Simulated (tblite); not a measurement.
# C6H12 (2,3-dimethyl-2-butene): GFN1-xTB

Aim: the vertical singlet–triplet gap of C6H12 (2,3-dimethyl-2-butene) at GFN1-xTB, from 2 runs. 

The calculation is run with tblite 0.8.0.

13 further runs of the same task are left out: 13 set aside as unsound or not needed.

**1. Starting point**

The species is C6H12 (18 atoms), meant as a singlet with charge 0. As SMILES, `CC(C)=C(C)C`. The shape is that of a PBE0-D4/def2-TZVP optimisation.

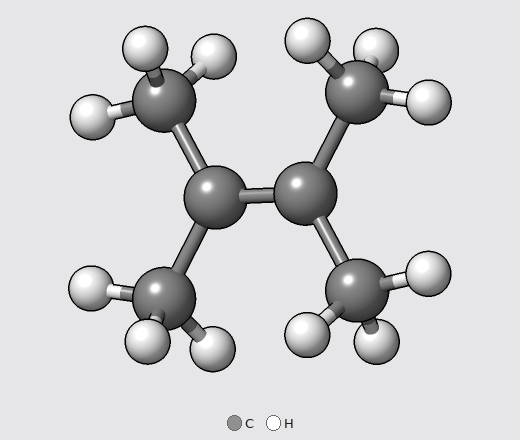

The structure, seen from a chosen angle (carbon grey, hydrogen white).

**2. Energy and gradient at GFN1-xTB**

Contents of xtb_job.py:

```python
import json
import numpy as np
from tblite.interface import Calculator

symbols = ["C", "C", "C", "C", "C", "C", "H", "H", "H", "H", "H", "H", "H", "H", "H", "H", "H", "H"]
numbers = np.array([6, 6, 6, 6, 6, 6, 1, 1, 1, 1, 1, 1, 1, 1, 1, 1, 1, 1])
positions = np.array([
    [0.487660, -1.567870, 1.020280],
    [0.480240, -0.466260, -0.001000],
    [1.583410, -0.434410, -1.020120],
    [-0.482540, 0.463850, -0.001450],
    [-0.488370, 1.566930, -1.021150],
    [-1.583320, 0.434710, 1.020320],
    [1.326050, -2.249130, 0.870940],
    [-0.431750, -2.162240, 0.983540],
    [0.559590, -1.174900, 2.040520],
    [2.145450, 0.505040, -0.981280],
    [1.195130, -0.518830, -2.041200],
    [2.293050, -1.248830, -0.870300],
    [0.416250, 2.181970, -0.959170],
    [-0.524470, 1.174800, -2.043370],
    [-1.345130, 2.229250, -0.892270],
    [-2.296830, 1.244900, 0.866020],
    [-1.193210, 0.528510, 2.039920],
    [-2.141230, -0.507460, 0.989760],
]) / 0.5291772

calculator = Calculator("GFN1-xTB", numbers, positions, charge=0, uhf=0)
calculator.set("verbosity", 0)
calculator.set("accuracy", 0.1)
calculator.add("spin-polarization", 1.0)
wfn = calculator.singlepoint()

print(f"Energy: {wfn.get('energy') * 27.211386:.8f} eV")
eps = np.atleast_2d(wfn.get("orbital-energies")) * 27.211386
occ = np.atleast_2d(wfn.get("orbital-occupations"))
filled = occ.sum(axis=0) if eps.shape[0] == 1 else occ[0]
homo = np.nonzero(filled > 0.5)[0].max()
print("  MO   occupation   energy/eV")
for i in range(max(0, homo - 4), min(eps.shape[1], homo + 5)):
    print(f"{i + 1:4d} {filled[i]:10.4f} {eps[0, i]:12.4f}")
mu = wfn.get("dipole") * 2.541746
print(f"Dipole moment: {np.linalg.norm(mu):.4f} D, components " + " ".join(f"{c:.4f}" for c in mu))
q = wfn.get("charges")
g = wfn.get("gradient")
print("atom     charge      dE/dx        dE/dy        dE/dz   (Eh/bohr)")
for i, s in enumerate(symbols):
    print(f"{s:<2}{i + 1:<3} {q[i]:9.4f} {g[i, 0]:12.7f} {g[i, 1]:12.7f} {g[i, 2]:12.7f}")
print(f"gradient norm {np.linalg.norm(g):.6f} Eh/bohr")
out = {k: np.asarray(wfn.get(k)).tolist() for k in ("energy", "gradient", "charges", "dipole", "orbital-energies", "orbital-occupations")}
out.update(symbols=symbols, positions=(positions * 0.529177210903).tolist())
json.dump(out, open("results.json", "w"))
```

Command:

```sh
python xtb_job.py
```

The program printed:

```text
Energy: -521.18037010 eV
  MO   occupation   energy/eV
  14     1.0000     -13.4940
  15     1.0000     -13.4164
  16     1.0000     -12.8107
  17     1.0000     -12.6179
  18     1.0000     -10.8742
  19     0.0000      -6.1011
  20     0.0000      -3.6906
  21     0.0000      -3.5238
  22     0.0000      -3.3926
Dipole moment: 0.0075 D, components 0.0041 0.0043 0.0046
atom     charge      dE/dx        dE/dy        dE/dz   (Eh/bohr)
C 1     -0.0849   -0.0008757    0.0060269   -0.0050139
C 2     -0.0213    0.0040810   -0.0040469   -0.0000628
C 3     -0.0849   -0.0060421    0.0006806    0.0050359
C 4     -0.0213   -0.0041744    0.0039516   -0.0000483
C 5     -0.0849    0.0007783   -0.0061231    0.0049184
C 6     -0.0849    0.0060561   -0.0006650   -0.0050168
H 7      0.0290   -0.0003359   -0.0004447    0.0007687
H 8      0.0332   -0.0005618   -0.0014359    0.0019811
H 9      0.0333   -0.0005742   -0.0015254    0.0019860
H 10     0.0332    0.0014514    0.0006117   -0.0019838
H 11     0.0333    0.0014863    0.0006450   -0.0019652
H 12     0.0290    0.0004403    0.0003568   -0.0007626
H 13     0.0333    0.0006031    0.0015347   -0.0019569
H 14     0.0332    0.0006380    0.0015303   -0.0019013
H 15     0.0290    0.0003667    0.0004768   -0.0007298
H 16     0.0290   -0.0004307   -0.0003498    0.0007663
H 17     0.0333   -0.0015095   -0.0006124    0.0020025
H 18     0.0332   -0.0013969   -0.0006111    0.0019826
gradient norm 0.019247 Eh/bohr
```

Run time: 0.12 s. Hardware: 1 thread of Arm Neoverse V2, shared host.

**3. The triplet at the same level**

Contents of job.py:

```python
"""GFN1-xTB energy and gradient"""
import json
import numpy as np
from tblite.interface import Calculator

symbols = ["C", "C", "C", "C", "C", "C", "H", "H", "H", "H", "H", "H", "H", "H", "H", "H", "H", "H"]
numbers = np.array([6, 6, 6, 6, 6, 6, 1, 1, 1, 1, 1, 1, 1, 1, 1, 1, 1, 1])
positions = np.array([  # bohr
    [0.921544, -2.962845, 1.928050],
    [0.907522, -0.881104, -0.001890],
    [2.992211, -0.820916, -1.927747],
    [-0.911868, 0.876549, -0.002740],
    [-0.922886, 2.961069, -1.929694],
    [-2.992041, 0.821483, 1.928125],
    [2.505871, -4.250240, 1.645838],
    [-0.815889, -4.086041, 1.858621],
    [1.057472, -2.220239, 3.856024],
    [4.054313, 0.954387, -1.854350],
    [2.258468, -0.980447, -3.857309],
    [4.333236, -2.359947, -1.644629],
    [0.786598, 4.123326, -1.812569],
    [-0.991105, 2.220050, -3.861410],
    [-2.541927, 4.212672, -1.686146],
    [-4.340380, 2.352520, 1.636541],
    [-2.254840, 0.998739, 3.854890],
    [-4.046338, -0.958960, 1.870375],
])

calculator = Calculator("GFN1-xTB", numbers, positions, charge=0, uhf=2)
calculator.set("accuracy", 0.1)
calculator.add("spin-polarization", 1.0)
result = calculator.singlepoint()

print(f"Total energy: {result.get('energy'):.8f} Eh")
eps = np.atleast_2d(result.get("orbital-energies")) * 27.211386
occ = np.atleast_2d(result.get("orbital-occupations"))
filled = occ.sum(axis=0) if eps.shape[0] == 1 else occ[0]
homo = np.nonzero(filled > 0.5)[0].max()
print(f"HOMO {eps[0, homo]:.4f} eV")
if homo + 1 < eps.shape[1]:
    print(f"LUMO {eps[0, homo + 1]:.4f} eV, gap {eps[0, homo + 1] - eps[0, homo]:.4f} eV")
mu = result.get("dipole") * 2.541746
print(f"|mu|: {np.linalg.norm(mu):.4f} D, components " + " ".join(f"{c:.4f}" for c in mu))
q = result.get("charges")
g = result.get("gradient")
print("atom     charge      dE/dx        dE/dy        dE/dz   (Eh/bohr)")
for i, s in enumerate(symbols):
    print(f"{s:<2}{i + 1:<3} {q[i]:9.4f} {g[i, 0]:12.7f} {g[i, 1]:12.7f} {g[i, 2]:12.7f}")
print(f"gradient norm {np.linalg.norm(g):.6f} Eh/bohr")
out = {k: np.asarray(result.get(k)).tolist() for k in ("energy", "gradient", "charges", "dipole", "orbital-energies", "orbital-occupations")}
out.update(symbols=symbols, positions=(positions * 0.529177210903).tolist())
json.dump(out, open("results.json", "w"))
```

Command:

```sh
python job.py
```

The program printed:

```text
------------------------------------------------------------
  cycle        total energy    energy error   density error
------------------------------------------------------------
      1     -18.99008610990  -1.9280978E+01   4.3385603E-01
      2     -18.99403400250  -3.9478926E-03   2.6090628E-01
      3     -18.99509607652  -1.0620740E-03   1.1422480E-02
      4     -18.99516313703  -6.7060515E-05   7.4164269E-03
      5     -18.99519070604  -2.7569008E-05   1.3906952E-03
      6     -18.99519275988  -2.0538464E-06   4.9351614E-04
      7     -18.99519292929  -1.6940815E-07   1.3011670E-04
      8     -18.99519296973  -4.0441229E-08   8.3280698E-06
      9     -18.99519296991  -1.7843149E-10   2.0659606E-06
     10     -18.99519296992  -3.0766500E-12   9.9746604E-07
------------------------------------------------------------

 total:                                   0.009 sec
Total energy: -18.99519297 Eh
HOMO -6.5115 eV
LUMO -3.7509 eV, gap 2.7606 eV
|mu|: 0.0134 D, components 0.0074 0.0077 0.0082
atom     charge      dE/dx        dE/dy        dE/dz   (Eh/bohr)
C 1     -0.0792   -0.0027945    0.0000172    0.0026598
C 2     -0.0370   -0.1433583    0.1385598   -0.0000316
C 3     -0.0792   -0.0001327    0.0027726   -0.0026763
C 4     -0.0370    0.1435657   -0.1383402    0.0002661
C 5     -0.0792    0.0028445    0.0000334   -0.0026006
C 6     -0.0792    0.0000797   -0.0028164    0.0026161
H 7      0.0284   -0.0004055   -0.0003961    0.0006878
H 8      0.0345    0.0013129    0.0001967    0.0005018
H 9      0.0348    0.0000939   -0.0011886   -0.0010697
H 10     0.0346   -0.0001317   -0.0014113   -0.0004845
H 11     0.0347    0.0011330   -0.0000025    0.0010082
H 12     0.0284    0.0003771    0.0004144   -0.0006933
H 13     0.0347   -0.0014081   -0.0002934   -0.0004910
H 14     0.0346   -0.0001140    0.0011679    0.0009295
H 15     0.0284    0.0003823    0.0003715   -0.0007101
H 16     0.0284   -0.0003882   -0.0004284    0.0006759
H 17     0.0348   -0.0011714    0.0000356   -0.0010980
H 18     0.0345    0.0001154    0.0013080    0.0005100
gradient norm 0.282100 Eh/bohr
```

It took 0.12 s on 1 thread of Arm Neoverse V2, shared host.

**4. Summary of results**

Level: GFN1-xTB.

| quantity | value |
| --- | --- |
| singlet: total energy | -19.15303 Eh |
| singlet: dipole moment | 0.01 D |
| singlet: HOMO energy | -10.87 eV |
| singlet: LUMO energy | -6.10 eV |
| singlet: HOMO–LUMO gap | 4.77 eV |
| singlet: largest force on an atom | 0.406 eV/Å |
| triplet: total energy | -18.99519 Eh |
| triplet: dipole moment | 0.01 D |
| triplet: HOMO energy (as the program lists it) | -6.51 eV |
| triplet: LUMO energy (as the program lists it) | -3.75 eV |
| triplet: largest force on an atom | 10.252 eV/Å |
| vertical energy of the triplet above the singlet | 4.295 eV |

In words: At this shape the triplet lies 4.29 eV (99 kcal/mol) above the singlet. The largest force (singlet) is 0.41 eV/Å: the shape isn't a stationary point for this species at this level.
